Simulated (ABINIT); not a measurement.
# Atomic motion in the optical modes of BH₃

BH₃, cubic, space group Pm3̄m (No. 221), a = 2.787 Å. The arrows show how the atoms move in two of the vibrations at the zone centre; half a period later all arrows turn round. Modes computed with LDA in ABINIT (a plane-wave cutoff of 1143 eV and 12 × 12 × 12 k-points), at the computed lattice constants.

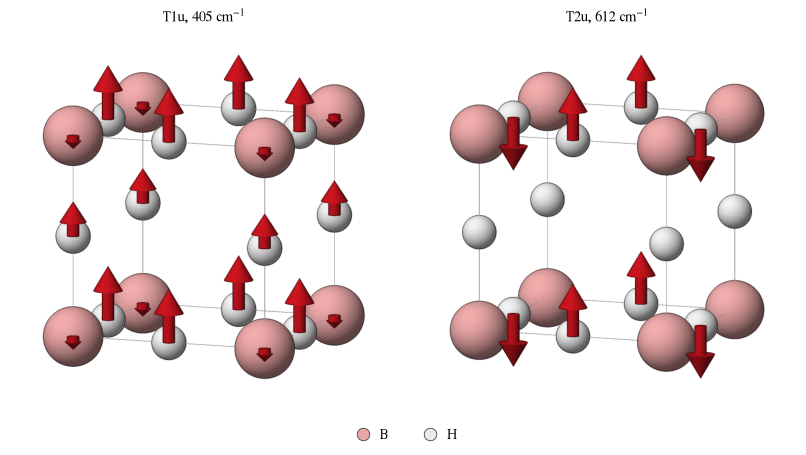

- The T1u mode at 405 cm⁻¹ is threefold, so the motion can also point elsewhere; in it H has 79 % of the kinetic energy.
- The T2u mode at 612 cm⁻¹ is threefold, so the motion can also point elsewhere; in it only H atoms move.

The structure was drawn up for calculations; no measured crystal of this kind stands behind it.

Measured cost of this study's runs, whether or not they are used above (ABINIT, LDA, BH3, 4 atoms, k-mesh 12×12×12, cutoff 42 Ha), on shared hosts:

| run | hardware | wall time |
| --- | --- | --- |
| single point | 2 MPI ranks of Arm Neoverse N1 | 19 s |
| zone-centre linear response | 2 MPI ranks of Arm Neoverse N1 | 2 min |
| zone-centre analysis | 1 thread of Arm Neoverse N1 | 0.59 s |

Each time is that of one step. Some steps read the files of earlier runs, which need not all be listed here.
